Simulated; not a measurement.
**C4H8O: levels of theory**

The task, for C4H8O: compare levels of theory; the runs are relaxing the atoms and harmonic vibrations.

Method: DFT B3LYP+D3(BJ), Gaussian basis def2-TZVP, and further levels as typed in the inputs.

## (1) The starting structure

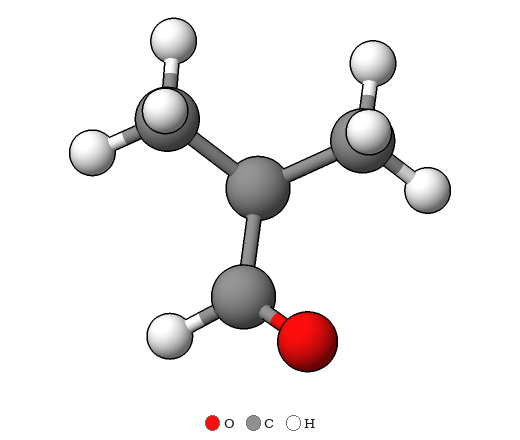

The starting structure, seen face on (oxygen red, carbon grey, hydrogen white).

Structure file:

```xyz
13

O    -1.0035   -2.1065   -0.3896
C    -1.1558   -0.8949   -0.5067
C    -0.0438    0.1296   -0.3918
C     1.3027   -0.5262   -0.1106
C    -0.4040    1.1359    0.6942
H    -2.1536   -0.4810   -0.7359
H     0.0089    0.6467   -1.3571
H     1.2900   -1.0735    0.8385
H     1.5611   -1.2403   -0.9001
H     2.0989    0.2237   -0.0610
H    -0.4988    0.6488    1.6711
H    -1.3617    1.6211    0.4758
H     0.3596    1.9165    0.7732
```

## (2) Relaxing the atoms: C4H8O

The input, input.yaml:

```yaml
relax:
  f_tol: 0.001
  max_steps: 200
crystal:
  periodic: [false, false, false]
  atoms:
    - { symbol: O, position_ang: [-1.003492, -2.106481, -0.389586] }
    - { symbol: C, position_ang: [-1.15584, -0.894885, -0.506676] }
    - { symbol: C, position_ang: [-0.043767, 0.129567, -0.391839] }
    - { symbol: C, position_ang: [1.30269, -0.526225, -0.11064] }
    - { symbol: C, position_ang: [-0.404042, 1.135887, 0.694173] }
    - { symbol: H, position_ang: [-2.15363, -0.480986, -0.735906] }
    - { symbol: H, position_ang: [0.008932, 0.646708, -1.357059] }
    - { symbol: H, position_ang: [1.290044, -1.073459, 0.838527] }
    - { symbol: H, position_ang: [1.561065, -1.240334, -0.900134] }
    - { symbol: H, position_ang: [2.098946, 0.223726, -0.06097] }
    - { symbol: H, position_ang: [-0.498825, 0.648803, 1.671148] }
    - { symbol: H, position_ang: [-1.361674, 1.621146, 0.47579] }
    - { symbol: H, position_ang: [0.359594, 1.916534, 0.773172] }
basis:
  gaussian: { orbitals: def2-TZVP }
hamiltonian:
  xc: { name: B3LYP }
  dispersion: d3bj
```

Run with:

```bash
$ dft run input.yaml --threads 4 --pin off --max-ram 12288MiB --backend cpu --events-out ev --progress --plain --runs-dir out
```

What it wrote, shortened:

```text
Warning: RAYON_NUM_THREADS=4 ignored (pool sized by the plan → 4); use --threads N
[...]
Functional definition: B3LYP
[...]
1223 factors; their error is unknown
[...]
mean field -6328.11938044 eV, -232.5540978776 hartree, gradient 2.2e-5 eV, S^2 0.000000; 0 other end points of the search recorded, 0 dependent functions left out
[...]
reference -6328.11965896 eV, -232.5541081131 hartree; 20, 20 occupied and 183, 183 virtual orbitals, 1223 factors
relax step   1: F+E_penalty+E_count = -6328.54393791 eV  Δ(F+E_penalty+E_count) = +0.000e0 eV  max|allowed force component| = 1.767e0 eV/Å  Δτ_max = 0.0000 Å  (29 SCF iters, accepted)
[...]
Atom 5 at    -2.142512    -0.445850    -0.727989 Å, force     0.000174    -0.000179     0.000043 eV/Å
Atom 6 at     0.001264     0.642991    -1.339220 Å, force    -0.000090    -0.000119    -0.000039 eV/Å
Atom 7 at     1.302891    -1.077590     0.842197 Å, force    -0.000086    -0.000048    -0.000178 eV/Å
Atom 8 at     1.568194    -1.263209    -0.885515 Å, force    -0.000018    -0.000012    -0.000048 eV/Å
Atom 9 at     2.106326     0.211256    -0.064532 Å, force    -0.000046    -0.000131    -0.000074 eV/Å
Atom 10 at    -0.454008     0.672041     1.682918 Å, force    -0.000047    -0.000047    -0.000068 eV/Å
Atom 11 at    -1.396309     1.583334     0.496214 Å, force     0.000021    -0.000018    -0.000090 eV/Å
Atom 12 at     0.314026     1.947300     0.733301 Å, force     0.000058    -0.000060    -0.000070 eV/Å
Dipole moment:     0.072301     0.577112    -0.012773 e Å
```

Run time: 31 s. Hardware: 4 threads of Intel Xeon Platinum 8488C (Sapphire Rapids), shared host; peak memory 0.51 GiB.

Relaxation path:

| step | energy from step 1 (eV) | largest force component (eV/Å) |
| --- | --- | --- |
| 1 | 0.0000 | 1.7670 |
| 2 | -0.0063 | 1.0793 |
| 3 | -0.0352 | 0.5344 |
| 4 | -0.0367 | 0.4007 |
| 5 | -0.0394 | 0.0726 |
| 6 | -0.0399 | 0.0455 |
| 7 | -0.0400 | 0.0391 |
| 8 | -0.0401 | 0.0054 |
| 9 | -0.0402 | 0.0037 |
| 10 | -0.0402 | 0.0021 |
| 11 | -0.0402 | 0.0097 |
| 12 | -0.0402 | 0.0021 |
| 13 | -0.0402 | 0.0008 |

Step 1 is the start. Step 11 was tried and not accepted.

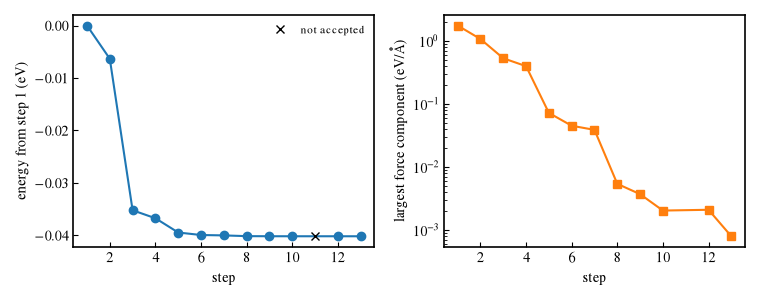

Energy and largest force along the relaxation.

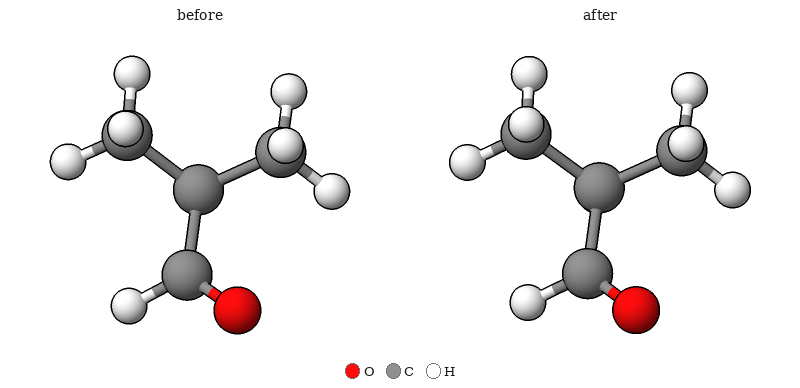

Before and after, at one scale.

Before: Bond lengths: O1–C2 1.227 Å, C2–C3 1.516 Å, C3–C4 1.524 Å, C3–C5 1.524 Å, C2–H6 1.104 Å, C3–H7 1.096 Å, C4–H8 1.096 Å, C4–H9 1.095 Å, C4–H10 1.095 Å, C5–H11 1.096 Å, C5–H12 1.096 Å, C5–H13 1.095 Å. Angles (14 of 21 angles, heavy atoms first): O1–C2–C3 124.7°, C2–C3–C4 111.8°, C2–C3–C5 109.1°, C4–C3–C5 111.2°, O1–C2–H6 120.1°, C3–C2–H6 115.2°, C2–C3–H7 106.7°, C4–C3–H7 108.8°, C5–C3–H7 109.1°, C3–C4–H8 111.4°, C3–C4–H9 110.9°, C3–C4–H10 110.9°, C3–C5–H11 111.2°, C3–C5–H12 110.9°.

After: Bond lengths: O1–C2 1.203 Å, C2–C3 1.511 Å, C3–C4 1.522 Å, C3–C5 1.536 Å, C2–H6 1.113 Å, C3–H7 1.099 Å, C4–H8 1.091 Å, C4–H9 1.090 Å, C4–H10 1.091 Å, C5–H11 1.092 Å, C5–H12 1.092 Å, C5–H13 1.090 Å. Angles (14 of 21 angles, heavy atoms first): O1–C2–C3 125.5°, C2–C3–C4 112.6°, C2–C3–C5 109.1°, C4–C3–C5 112.9°, O1–C2–H6 120.3°, C3–C2–H6 114.2°, C2–C3–H7 104.9°, C4–C3–H7 109.7°, C5–C3–H7 107.3°, C3–C4–H8 110.6°, C3–C4–H9 111.3°, C3–C4–H10 110.4°, C3–C5–H11 110.6°, C3–C5–H12 111.7°.

## (3) Harmonic vibrations

It takes the final geometry of step 2.

The input, input.yaml:

```yaml
crystal:
  periodic: [false, false, false]
  atoms:
    - { symbol: O, position_ang: [-1.02474971, -2.08790465, -0.42753344] }
    - { symbol: C, position_ang: [-1.14516776, -0.89466514, -0.52282086] }
    - { symbol: C, position_ang: [-0.02946441, 0.11354818, -0.37610277] }
    - { symbol: C, position_ang: [1.31815766, -0.54184356, -0.10809134] }
    - { symbol: C, position_ang: [-0.41864691, 1.14059325, 0.69717353] }
    - { symbol: H, position_ang: [-2.14251164, -0.44584993, -0.72798868] }
    - { symbol: H, position_ang: [0.00126401, 0.64299071, -1.33922028] }
    - { symbol: H, position_ang: [1.30289136, -1.07758958, 0.8421968] }
    - { symbol: H, position_ang: [1.5681938, -1.26320924, -0.88551459] }
    - { symbol: H, position_ang: [2.10632643, 0.21125588, -0.06453183] }
    - { symbol: H, position_ang: [-0.45400804, 0.67204102, 1.6829181] }
    - { symbol: H, position_ang: [-1.39630933, 1.58333368, 0.49621403] }
    - { symbol: H, position_ang: [0.31402553, 1.94730036, 0.73330132] }
basis:
  gaussian: { orbitals: def2-TZVP }
hamiltonian:
  xc: { name: B3LYP }
  dispersion: d3bj
phonons: {}
```

Run with:

```bash
$ dft run input.yaml --threads 4 --pin off --max-ram 12288MiB --backend cpu --events-out ev --progress --plain --runs-dir out
```

What it wrote, shortened:

```text
Warning: RAYON_NUM_THREADS=4 ignored (pool sized by the plan → 4); use --threads N
[...]
[... 1 set-up line as earlier in the session ...]
[...]
1223 factors; their error is unknown
[...]
mean field -6328.16030599 eV, -232.5556018639 hartree, gradient 2.4e-5 eV, S^2 0.000000; 0 other end points of the search recorded, 0 dependent functions left out
[...]
reference -6328.16058431 eV, -232.5556120921 hartree; 20, 20 occupied and 183, 183 virtual orbitals, 1223 factors
[...]
reference -6328.16040650 eV, -232.5556055576 hartree; 20, 20 occupied and 183, 183 virtual orbitals, 1223 factors
[...]
1223 factors; their error is unknown
mean field -6328.16013932 eV, -232.5555957390 hartree, gradient 2.1e-6 eV, S^2 0.000000; 0 other end points of the search recorded, 0 dependent functions left out
[...]
reference -6328.16041766 eV, -232.5556059677 hartree; 20, 20 occupied and 183, 183 virtual orbitals, 1223 factors
[...]
1223 factors; their error is unknown
[...]
```

## (4) The log goes on: n-vib

Output, continued, shortened:

```text
mean field -6328.16012101 eV, -232.5555950662 hartree, gradient 2.1e-6 eV, S^2 0.000000; 0 other end points of the search recorded, 0 dependent functions left out
[...]
reference -6328.16039936 eV, -232.5556052955 hartree; 20, 20 occupied and 183, 183 virtual orbitals, 1223 factors
[...]
1223 factors; their error is unknown
[...]
reference -6328.16051378 eV, -232.5556095000 hartree; 20, 20 occupied and 183, 183 virtual orbitals, 1223 factors
[...]
1223 factors; their error is unknown
mean field -6328.16025592 eV, -232.5556000241 hartree, gradient 2.1e-6 eV, S^2 0.000000; 0 other end points of the search recorded, 0 dependent functions left out
[...]
reference -6328.16053428 eV, -232.5556102534 hartree; 20, 20 occupied and 183, 183 virtual orbitals, 1223 factors
```

## (5) The log goes on: n-vib

The log, continued, shortened:

```text
[...]
1223 factors; their error is unknown
mean field -6328.16028378 eV, -232.5556010479 hartree, gradient 2.1e-6 eV, S^2 0.000000; 0 other end points of the search recorded, 0 dependent functions left out
[...]
reference -6328.16056217 eV, -232.5556112783 hartree; 20, 20 occupied and 183, 183 virtual orbitals, 1223 factors
[...]
1223 factors; their error is unknown
[...]
Atom 12 at     0.314026     1.947300     0.733301 Å, force     0.000056    -0.000059    -0.000075 eV/Å
Dipole moment:     0.072301     0.577112    -0.012773 e Å
Vibrations: 94.91 202.73 231.67 274.22 344.80 402.25 642.72 797.87 916.47 929.81 947.37 977.58 1131.33 1157.25 1203.68 1306.43 1357.54 1404.78 1410.83 1432.69 1485.97 1490.89 1504.24 1509.09 1805.34 2853.85 2980.47 3032.61 3043.97 3093.93 3103.09 3106.62 3115.80 cm⁻¹, zero-point energy 3.055764 eV
```

Run time: 2.2 min. Hardware: 4 threads of Intel Xeon Platinum 8488C (Sapphire Rapids), shared host; peak memory 0.53 GiB.

Harmonic frequencies from the force constants, with rigid motions projected out (i: imaginary):

| mode | cm⁻¹ |
| --- | --- |
| 1 | 95 |
| 2 | 203 |
| 3 | 232 |
| 4 | 274 |
| 5 | 345 |
| 6 | 402 |
| 7 | 643 |
| 8 | 798 |
| 9 | 917 |
| 10 | 930 |
| 11 | 948 |
| 12 | 978 |
| 13 | 1132 |
| 14 | 1158 |
| 15 | 1204 |
| 16 | 1307 |
| 17 | 1358 |
| 18 | 1405 |
| 19 | 1411 |
| 20 | 1433 |
| 21 | 1486 |
| 22 | 1491 |
| 23 | 1504 |
| 24 | 1509 |
| 25 | 1806 |
| 26 | 2854 |
| 27 | 2981 |
| 28 | 3033 |
| 29 | 3044 |
| 30 | 3094 |
| 31 | 3103 |
| 32 | 3107 |
| 33 | 3116 |

[end of part 1 of 3]
